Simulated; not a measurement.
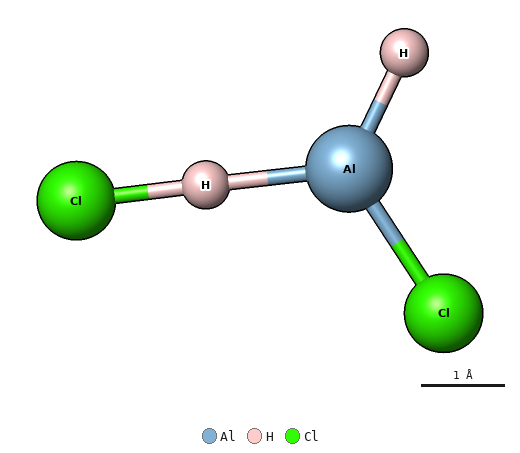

*The structure as given in the input (ball-and-stick view, seen at a tilt). Sticks mark near contacts.*

## AlH2Cl2: molecular dynamics (part 1 of 3)

AlH2Cl2, multiplicity 2, computed with UHF/def2-SVP.

It belongs to a series of runs on one base structure; here: dynamics from the highest image of the converged band.

What the program printed
```
Engine: dft, aarch64-unknown-linux-gnu
Functional definition: HF
  exchange = exact_x
  correlation = 0
622 factors; integrals over basis functions are off by at most 4.0e-4 eV
mean field evaluation 1: about -31610.3742 eV, gradient 1.3e1 eV
mean field evaluation 2: about -31610.3766 eV, gradient 1.3e1 eV
mean field evaluation 4: about -31612.0475 eV, gradient 1.9e0 eV
mean field evaluation 8: about -31612.1508 eV, gradient 1.8e-1 eV
mean field -31612.15195562 eV, -1161.7251568828 hartree, gradient 1.2e-5 eV, S^2 0.776826; 0 other end points of the search recorded, 0 dependent functions left out
the calculation of the forces begins
reference -31612.15195562 eV, -1161.7251568828 hartree; 25, 24 occupied and 39, 40 virtual orbitals, 622 factors
md step     0: t =     0.00 fs  T =   100.0 K  F+E_penalty+E_count = -31612.15195562 eV  E_kin = 0.038778 eV  conserved = -31612.11317762 eV  (38 SCF iters)
these checks for a lower state are left out or cut short: starts, cluster_reference, orbital_swaps, neighbouring_geometries, increment
622 factors; integrals over basis functions are off by at most 3.9e-4 eV
mean field evaluation 16: about -31612.1518 eV, gradient 1.3e-5 eV
mean field -31612.15184912 eV, -1161.7251529690 hartree, gradient 6.0e-5 eV, S^2 0.776773; 0 other end points of the search recorded, 0 dependent functions left out
the calculation of the forces begins
reference -31612.15184912 eV, -1161.7251529690 hartree; 25, 24 occupied and 39, 40 virtual orbitals, 622 factors
md step     1: t =     0.50 fs  T =    99.7 K  F+E_penalty+E_count = -31612.15184912 eV  E_kin = 0.038672 eV  conserved = -31612.11317690 eV  (31 SCF iters)
[... from here on the SCF iterations and repeated set-up lines of each step are left out, up to the last step ...]
md step     2: t =     1.00 fs  T =    99.0 K  F+E_penalty+E_count = -31612.15157466 eV  E_kin = 0.038400 eV  conserved = -31612.11317482 eV  (31 SCF iters)
md step     3: t =     1.50 fs  T =    98.0 K  F+E_penalty+E_count = -31612.15116592 eV  E_kin = 0.037994 eV  conserved = -31612.11317151 eV  (32 SCF iters)
md step     4: t =     2.00 fs  T =    96.7 K  F+E_penalty+E_count = -31612.15067522 eV  E_kin = 0.037508 eV  conserved = -31612.11316744 eV  (32 SCF iters)
md step     5: t =     2.50 fs  T =    95.4 K  F+E_penalty+E_count = -31612.15016709 eV  E_kin = 0.037004 eV  conserved = -31612.11316304 eV  (32 SCF iters)
md step     6: t =     3.00 fs  T =    94.3 K  F+E_penalty+E_count = -31612.14971144 eV  E_kin = 0.036553 eV  conserved = -31612.11315874 eV  (32 SCF iters)
md step     7: t =     3.50 fs  T =    93.4 K  F+E_penalty+E_count = -31612.14937680 eV  E_kin = 0.036222 eV  conserved = -31612.11315490 eV  (32 SCF iters)
md step     8: t =     4.00 fs  T =    93.0 K  F+E_penalty+E_count = -31612.14922453 eV  E_kin = 0.036073 eV  conserved = -31612.11315179 eV  (32 SCF iters)
md step     9: t =     4.50 fs  T =    93.2 K  F+E_penalty+E_count = -31612.14930466 eV  E_kin = 0.036155 eV  conserved = -31612.11314955 eV  (32 SCF iters)
md step    10: t =     5.00 fs  T =    94.1 K  F+E_penalty+E_count = -31612.14965368 eV  E_kin = 0.036505 eV  conserved = -31612.11314821 eV  (32 SCF iters)
md step    11: t =     5.50 fs  T =    95.8 K  F+E_penalty+E_count = -31612.15029438 eV  E_kin = 0.037147 eV  conserved = -31612.11314768 eV  (32 SCF iters)
md step    12: t =     6.00 fs  T =    98.2 K  F+E_penalty+E_count = -31612.15123754 eV  E_kin = 0.038090 eV  conserved = -31612.11314781 eV  (32 SCF iters)
md step    13: t =     6.50 fs  T =   101.4 K  F+E_penalty+E_count = -31612.15248486 eV  E_kin = 0.039336 eV  conserved = -31612.11314840 eV  (32 SCF iters)
md step    14: t =     7.00 fs  T =   105.4 K  F+E_penalty+E_count = -31612.15403208 eV  E_kin = 0.040883 eV  conserved = -31612.11314918 eV  (32 SCF iters)
md step    15: t =     7.50 fs  T =   110.2 K  F+E_penalty+E_count = -31612.15587218 eV  E_kin = 0.042722 eV  conserved = -31612.11315040 eV  (32 SCF iters)
md step    16: t =     8.00 fs  T =   115.6 K  F+E_penalty+E_count = -31612.15799542 eV  E_kin = 0.044843 eV  conserved = -31612.11315223 eV  (32 SCF iters)
md step    17: t =     8.50 fs  T =   121.8 K  F+E_penalty+E_count = -31612.16038728 eV  E_kin = 0.047232 eV  conserved = -31612.11315515 eV  (31 SCF iters)
md step    18: t =     9.00 fs  T =   128.6 K  F+E_penalty+E_count = -31612.16302243 eV  E_kin = 0.049863 eV  conserved = -31612.11315983 eV  (31 SCF iters)
md step    19: t =     9.50 fs  T =   135.9 K  F+E_penalty+E_count = -31612.16585466 eV  E_kin = 0.052688 eV  conserved = -31612.11316684 eV  (32 SCF iters)
md step    20: t =    10.00 fs  T =   143.5 K  F+E_penalty+E_count = -31612.16880570 eV  E_kin = 0.055629 eV  conserved = -31612.11317709 eV  (32 SCF iters)
md step    21: t =    10.50 fs  T =   151.0 K  F+E_penalty+E_count = -31612.17175342 eV  E_kin = 0.058562 eV  conserved = -31612.11319115 eV  (32 SCF iters)
md step    22: t =    11.00 fs  T =   158.1 K  F+E_penalty+E_count = -31612.17452522 eV  E_kin = 0.061317 eV  conserved = -31612.11320871 eV  (32 SCF iters)
md step    23: t =    11.50 fs  T =   164.2 K  F+E_penalty+E_count = -31612.17690223 eV  E_kin = 0.063674 eV  conserved = -31612.11322847 eV  (46 SCF iters)
md step    24: t =    12.00 fs  T =   168.6 K  F+E_penalty+E_count = -31612.17863880 eV  E_kin = 0.065391 eV  conserved = -31612.11324797 eV  (32 SCF iters)
md step    25: t =    12.50 fs  T =   170.8 K  F+E_penalty+E_count = -31612.17949992 eV  E_kin = 0.066237 eV  conserved = -31612.11326341 eV  (32 SCF iters)
md step    26: t =    13.00 fs  T =   170.3 K  F+E_penalty+E_count = -31612.17931581 eV  E_kin = 0.066045 eV  conserved = -31612.11327052 eV  (32 SCF iters)
md step    27: t =    13.50 fs  T =   167.1 K  F+E_penalty+E_count = -31612.17804478 eV  E_kin = 0.064779 eV  conserved = -31612.11326572 eV  (36 SCF iters)
md step    28: t =    14.00 fs  T =   161.4 K  F+E_penalty+E_count = -31612.17582816 eV  E_kin = 0.062582 eV  conserved = -31612.11324645 eV  (36 SCF iters)
md step    29: t =    14.50 fs  T =   154.2 K  F+E_penalty+E_count = -31612.17302137 eV  E_kin = 0.059808 eV  conserved = -31612.11321336 eV  (36 SCF iters)
md step    30: t =    15.00 fs  T =   147.0 K  F+E_penalty+E_count = -31612.17018010 eV  E_kin = 0.057009 eV  conserved = -31612.11317095 eV  (36 SCF iters)
md step    31: t =    15.50 fs  T =   141.5 K  F+E_penalty+E_count = -31612.16799185 eV  E_kin = 0.054866 eV  conserved = -31612.11312616 eV  (36 SCF iters)
md step    32: t =    16.00 fs  T =   139.4 K  F+E_penalty+E_count = -31612.16716303 eV  E_kin = 0.054074 eV  conserved = -31612.11308900 eV  (36 SCF iters)
md step    33: t =    16.50 fs  T =   142.4 K  F+E_penalty+E_count = -31612.16827692 eV  E_kin = 0.055209 eV  conserved = -31612.11306789 eV  (36 SCF iters)
md step    34: t =    17.00 fs  T =   151.1 K  F+E_penalty+E_count = -31612.17166564 eV  E_kin = 0.058598 eV  conserved = -31612.11306804 eV  (36 SCF iters)
md step    35: t =    17.50 fs  T =   165.7 K  F+E_penalty+E_count = -31612.17732976 eV  E_kin = 0.064240 eV  conserved = -31612.11309012 eV  (35 SCF iters)
md step    36: t =    18.00 fs  T =   185.2 K  F+E_penalty+E_count = -31612.18492947 eV  E_kin = 0.071800 eV  conserved = -31612.11312969 eV  (33 SCF iters)
md step    37: t =    18.50 fs  T =   208.0 K  F+E_penalty+E_count = -31612.19385160 eV  E_kin = 0.080672 eV  conserved = -31612.11317939 eV  (33 SCF iters)
md step    38: t =    19.00 fs  T =   232.3 K  F+E_penalty+E_count = -31612.20332808 eV  E_kin = 0.090099 eV  conserved = -31612.11322911 eV  (36 SCF iters)
md step    39: t =    19.50 fs  T =   256.1 K  F+E_penalty+E_count = -31612.21257933 eV  E_kin = 0.099308 eV  conserved = -31612.11327129 eV  (36 SCF iters)
md step    40: t =    20.00 fs  T =   277.6 K  F+E_penalty+E_count = -31612.22093724 eV  E_kin = 0.107637 eV  conserved = -31612.11330055 eV  (36 SCF iters)
md step    41: t =    20.50 fs  T =   295.6 K  F+E_penalty+E_count = -31612.22793047 eV  E_kin = 0.114616 eV  conserved = -31612.11331461 eV  (34 SCF iters)
md step    42: t =    21.00 fs  T =   309.5 K  F+E_penalty+E_count = -31612.23332122 eV  E_kin = 0.120007 eV  conserved = -31612.11331459 eV  (35 SCF iters)
md step    43: t =    21.50 fs  T =   319.2 K  F+E_penalty+E_count = -31612.23709665 eV  E_kin = 0.123794 eV  conserved = -31612.11330271 eV  (35 SCF iters)
md step    44: t =    22.00 fs  T =   325.3 K  F+E_penalty+E_count = -31612.23943371 eV  E_kin = 0.126151 eV  conserved = -31612.11328231 eV  (35 SCF iters)
md step    45: t =    22.50 fs  T =   328.5 K  F+E_penalty+E_count = -31612.24064926 eV  E_kin = 0.127393 eV  conserved = -31612.11325658 eV  (35 SCF iters)
md step    46: t =    23.00 fs  T =   329.9 K  F+E_penalty+E_count = -31612.24115080 eV  E_kin = 0.127923 eV  conserved = -31612.11322813 eV  (33 SCF iters)
md step    47: t =    23.50 fs  T =   330.6 K  F+E_penalty+E_count = -31612.24139457 eV  E_kin = 0.128196 eV  conserved = -31612.11319879 eV  (35 SCF iters)
md step    48: t =    24.00 fs  T =   331.8 K  F+E_penalty+E_count = -31612.24185381 eV  E_kin = 0.128684 eV  conserved = -31612.11317012 eV  (35 SCF iters)
md step    49: t =    24.50 fs  T =   334.9 K  F+E_penalty+E_count = -31612.24299382 eV  E_kin = 0.129851 eV  conserved = -31612.11314322 eV  (33 SCF iters)
md step    50: t =    25.00 fs  T =   340.7 K  F+E_penalty+E_count = -31612.24525166 eV  E_kin = 0.132132 eV  conserved = -31612.11311939 eV  (138 SCF iters)
md step    51: t =    25.50 fs  T =   350.5 K  F+E_penalty+E_count = -31612.24901452 eV  E_kin = 0.135914 eV  conserved = -31612.11310028 eV  (36 SCF iters)
md step    52: t =    26.00 fs  T =   364.9 K  F+E_penalty+E_count = -31612.25459378 eV  E_kin = 0.141506 eV  conserved = -31612.11308753 eV  (36 SCF iters)
md step    53: t =    26.50 fs  T =   384.5 K  F+E_penalty+E_count = -31612.26219537 eV  E_kin = 0.149112 eV  conserved = -31612.11308354 eV  (38 SCF iters)
md step    54: t =    27.00 fs  T =   409.5 K  F+E_penalty+E_count = -31612.27188511 eV  E_kin = 0.158795 eV  conserved = -31612.11309047 eV  (38 SCF iters)
md step    55: t =    27.50 fs  T =   439.5 K  F+E_penalty+E_count = -31612.28355658 eV  E_kin = 0.170446 eV  conserved = -31612.11311008 eV  (38 SCF iters)
md step    56: t =    28.00 fs  T =   473.9 K  F+E_penalty+E_count = -31612.29690703 eV  E_kin = 0.183764 eV  conserved = -31612.11314286 eV  (38 SCF iters)
md step    57: t =    28.50 fs  T =   511.2 K  F+E_penalty+E_count = -31612.31143182 eV  E_kin = 0.198244 eV  conserved = -31612.11318753 eV  (39 SCF iters)
md step    58: t =    29.00 fs  T =   549.8 K  F+E_penalty+E_count = -31612.32644582 eV  E_kin = 0.213205 eV  conserved = -31612.11324059 eV  (40 SCF iters)
md step    59: t =    29.50 fs  T =   587.6 K  F+E_penalty+E_count = -31612.34113918 eV  E_kin = 0.227843 eV  conserved = -31612.11329611 eV  (39 SCF iters)
md step    60: t =    30.00 fs  T =   622.3 K  F+E_penalty+E_count = -31612.35466924 eV  E_kin = 0.241323 eV  conserved = -31612.11334614 eV  (40 SCF iters)
md step    61: t =    30.50 fs  T =   652.2 K  F+E_penalty+E_count = -31612.36628271 eV  E_kin = 0.252901 eV  conserved = -31612.11338170 eV  (41 SCF iters)
md step    62: t =    31.00 fs  T =   675.8 K  F+E_penalty+E_count = -31612.37545193 eV  E_kin = 0.262058 eV  conserved = -31612.11339427 eV  (43 SCF iters)
md step    63: t =    31.50 fs  T =   692.7 K  F+E_penalty+E_count = -31612.38200082 eV  E_kin = 0.268622 eV  conserved = -31612.11337902 eV  (43 SCF iters)
md step    64: t =    32.00 fs  T =   703.6 K  F+E_penalty+E_count = -31612.38618301 eV  E_kin = 0.272848 eV  conserved = -31612.11333496 eV  (42 SCF iters)
md step    65: t =    32.50 fs  T =   710.2 K  F+E_penalty+E_count = -31612.38868692 eV  E_kin = 0.275418 eV  conserved = -31612.11326843 eV  (41 SCF iters)
md step    66: t =    33.00 fs  T =   715.2 K  F+E_penalty+E_count = -31612.39053948 eV  E_kin = 0.277348 eV  conserved = -31612.11319167 eV  (67 SCF iters)
md step    67: t =    33.50 fs  T =   721.5 K  F+E_penalty+E_count = -31612.39291627 eV  E_kin = 0.279795 eV  conserved = -31612.11312078 eV  (67 SCF iters)
md step    68: t =    34.00 fs  T =   731.9 K  F+E_penalty+E_count = -31612.39689295 eV  E_kin = 0.283819 eV  conserved = -31612.11307346 eV  (65 SCF iters)
md step    69: t =    34.50 fs  T =   748.2 K  F+E_penalty+E_count = -31612.40319303 eV  E_kin = 0.290132 eV  conserved = -31612.11306110 eV  (65 SCF iters)
md step    70: t =    35.00 fs  T =   770.9 K  F+E_penalty+E_count = -31612.41201248 eV  E_kin = 0.298925 eV  conserved = -31612.11308716 eV  (66 SCF iters)
md step    71: t =    35.50 fs  T =   799.0 K  F+E_penalty+E_count = -31612.42296765 eV  E_kin = 0.309822 eV  conserved = -31612.11314573 eV  (44 SCF iters)
md step    72: t =    36.00 fs  T =   830.3 K  F+E_penalty+E_count = -31612.43518480 eV  E_kin = 0.321961 eV  conserved = -31612.11322395 eV  (45 SCF iters)
md step    73: t =    36.50 fs  T =   861.8 K  F+E_penalty+E_count = -31612.44749854 eV  E_kin = 0.334194 eV  conserved = -31612.11330446 eV  (44 SCF iters)
md step    74: t =    37.00 fs  T =   890.5 K  F+E_penalty+E_count = -31612.45870416 eV  E_kin = 0.345332 eV  conserved = -31612.11337229 eV  (44 SCF iters)
md step    75: t =    37.50 fs  T =   913.8 K  F+E_penalty+E_count = -31612.46778819 eV  E_kin = 0.354372 eV  conserved = -31612.11341664 eV  (44 SCF iters)
md step    76: t =    38.00 fs  T =   930.1 K  F+E_penalty+E_count = -31612.47409352 eV  E_kin = 0.360660 eV  conserved = -31612.11343342 eV  (44 SCF iters)
md step    77: t =    38.50 fs  T =   938.6 K  F+E_penalty+E_count = -31612.47739183 eV  E_kin = 0.363969 eV  conserved = -31612.11342312 eV  (45 SCF iters)
md step    78: t =    39.00 fs  T =   939.9 K  F+E_penalty+E_count = -31612.47789022 eV  E_kin = 0.364485 eV  conserved = -31612.11340564 eV  (45 SCF iters)
md step    79: t =    39.50 fs  T =   935.4 K  F+E_penalty+E_count = -31612.47609795 eV  E_kin = 0.362740 eV  conserved = -31612.11335755 eV  (45 SCF iters)
md step    80: t =    40.00 fs  T =   927.1 K  F+E_penalty+E_count = -31612.47281203 eV  E_kin = 0.359511 eV  conserved = -31612.11330150 eV  (45 SCF iters)
md step    81: t =    40.50 fs  T =   917.3 K  F+E_penalty+E_count = -31612.46894170 eV  E_kin = 0.355698 eV  conserved = -31612.11324415 eV  (45 SCF iters)
md step    82: t =    41.00 fs  T =   908.3 K  F+E_penalty+E_count = -31612.46541596 eV  E_kin = 0.352225 eV  conserved = -31612.11319121 eV  (45 SCF iters)
md step    83: t =    41.50 fs  T =   902.4 K  F+E_penalty+E_count = -31612.46309135 eV  E_kin = 0.349944 eV  conserved = -31612.11314725 eV  (45 SCF iters)
md step    84: t =    42.00 fs  T =   901.4 K  F+E_penalty+E_count = -31612.46267795 eV  E_kin = 0.349562 eV  conserved = -31612.11311547 eV  (48 SCF iters)
md step    85: t =    42.50 fs  T =   906.7 K  F+E_penalty+E_count = -31612.46468396 eV  E_kin = 0.351585 eV  conserved = -31612.11309852 eV  (47 SCF iters)
md step    86: t =    43.00 fs  T =   918.8 K  F+E_penalty+E_count = -31612.46937525 eV  E_kin = 0.356277 eV  conserved = -31612.11309785 eV  (46 SCF iters)
md step    87: t =    43.50 fs  T =   937.7 K  F+E_penalty+E_count = -31612.47675127 eV  E_kin = 0.363637 eV  conserved = -31612.11311413 eV  (69 SCF iters)
md step    88: t =    44.00 fs  T =   962.9 K  F+E_penalty+E_count = -31612.48653623 eV  E_kin = 0.373389 eV  conserved = -31612.11314689 eV  (47 SCF iters)
md step    89: t =    44.50 fs  T =   992.8 K  F+E_penalty+E_count = -31612.49818867 eV  E_kin = 0.384994 eV  conserved = -31612.11319430 eV  (45 SCF iters)
md step    90: t =    45.00 fs  T =  1025.5 K  F+E_penalty+E_count = -31612.51093320 eV  E_kin = 0.397680 eV  conserved = -31612.11325307 eV  (47 SCF iters)
md step    91: t =    45.50 fs  T =  1058.6 K  F+E_penalty+E_count = -31612.52381770 eV  E_kin = 0.410500 eV  conserved = -31612.11331788 eV  (47 SCF iters)
md step    92: t =    46.00 fs  T =  1089.3 K  F+E_penalty+E_count = -31612.53580042 eV  E_kin = 0.422419 eV  conserved = -31612.11338160 eV  (46 SCF iters)
md step    93: t =    46.50 fs  T =  1115.1 K  F+E_penalty+E_count = -31612.54586558 eV  E_kin = 0.432430 eV  conserved = -31612.11343528 eV  (46 SCF iters)
md step    94: t =    47.00 fs  T =  1133.9 K  F+E_penalty+E_count = -31612.55316282 eV  E_kin = 0.439693 eV  conserved = -31612.11346954 eV  (46 SCF iters)
md step    95: t =    47.50 fs  T =  1144.1 K  F+E_penalty+E_count = -31612.55715367 eV  E_kin = 0.443678 eV  conserved = -31612.11347588 eV  (48 SCF iters)
md step    96: t =    48.00 fs  T =  1145.7 K  F+E_penalty+E_count = -31612.55774097 eV  E_kin = 0.444292 eV  conserved = -31612.11344921 eV  (47 SCF iters)
md step    97: t =    48.50 fs  T =  1139.7 K  F+E_penalty+E_count = -31612.55534489 eV  E_kin = 0.441955 eV  conserved = -31612.11338953 eV  (82 SCF iters)
md step    98: t =    49.00 fs  T =  1128.4 K  F+E_penalty+E_count = -31612.55089318 eV  E_kin = 0.437588 eV  conserved = -31612.11330474 eV  (82 SCF iters)
md step    99: t =    49.50 fs  T =  1115.3 K  F+E_penalty+E_count = -31612.54569746 eV  E_kin = 0.432488 eV  conserved = -31612.11320922 eV  (84 SCF iters)
md step   100: t =    50.00 fs  T =  1104.0 K  F+E_penalty+E_count = -31612.54122494 eV  E_kin = 0.428101 eV  conserved = -31612.11312363 eV  (84 SCF iters)
md step   101: t =    50.50 fs  T =  1097.9 K  F+E_penalty+E_count = -31612.53879671 eV  E_kin = 0.425730 eV  conserved = -31612.11306675 eV  (49 SCF iters)
md step   102: t =    51.00 fs  T =  1099.2 K  F+E_penalty+E_count = -31612.53929686 eV  E_kin = 0.426245 eV  conserved = -31612.11305212 eV  (50 SCF iters)
md step   103: t =    51.50 fs  T =  1108.6 K  F+E_penalty+E_count = -31612.54296853 eV  E_kin = 0.429886 eV  conserved = -31612.11308298 eV  (50 SCF iters)
md step   104: t =    52.00 fs  T =  1124.9 K  F+E_penalty+E_count = -31612.54936376 eV  E_kin = 0.436212 eV  conserved = -31612.11315147 eV  (50 SCF iters)
md step   105: t =    52.50 fs  T =  1145.5 K  F+E_penalty+E_count = -31612.55746161 eV  E_kin = 0.444220 eV  conserved = -31612.11324170 eV  (86 SCF iters)
md step   106: t =    53.00 fs  T =  1167.1 K  F+E_penalty+E_count = -31612.56591227 eV  E_kin = 0.452579 eV  conserved = -31612.11333294 eV  (229 SCF iters)
md step   107: t =    53.50 fs  T =  1186.1 K  F+E_penalty+E_count = -31612.57333837 eV  E_kin = 0.459930 eV  conserved = -31612.11340814 eV  (86 SCF iters)
md step   108: t =    54.00 fs  T =  1199.5 K  F+E_penalty+E_count = -31612.57858764 eV  E_kin = 0.465146 eV  conserved = -31612.11344120 eV  (87 SCF iters)
md step   109: t =    54.50 fs  T =  1205.6 K  F+E_penalty+E_count = -31612.58097214 eV  E_kin = 0.467516 eV  conserved = -31612.11345641 eV  (91 SCF iters)
md step   110: t =    55.00 fs  T =  1203.8 K  F+E_penalty+E_count = -31612.58025409 eV  E_kin = 0.466813 eV  conserved = -31612.11344067 eV  (103 SCF iters)
md step   111: t =    55.50 fs  T =  1194.7 K  F+E_penalty+E_count = -31612.57668084 eV  E_kin = 0.463280 eV  conserved = -31612.11340102 eV  (107 SCF iters)
md step   112: t =    56.00 fs  T =  1179.9 K  F+E_penalty+E_count = -31612.57087469 eV  E_kin = 0.457528 eV  conserved = -31612.11334645 eV  (105 SCF iters)
md step   113: t =    56.50 fs  T =  1161.5 K  F+E_penalty+E_count = -31612.56370211 eV  E_kin = 0.450419 eV  conserved = -31612.11328338 eV  (105 SCF iters)
md step   114: t =    57.00 fs  T =  1142.2 K  F+E_penalty+E_count = -31612.55614737 eV  E_kin = 0.442925 eV  conserved = -31612.11322231 eV  (107 SCF iters)
md step   115: t =    57.50 fs  T =  1124.4 K  F+E_penalty+E_count = -31612.54918153 eV  E_kin = 0.436014 eV  conserved = -31612.11316799 eV  (114 SCF iters)
```

Run time: the run behind this (5 atoms in its input) took 3.4 min on one thread of Arm Neoverse V2, with a peak memory of 0.13 GiB. Command: `dft run input.yaml --threads 1 --pin off --max-ram 2048MiB --backend cpu --events-out ev --progress --plain --runs-dir out`. The host was shared, so the time is rough. The program was a development build.
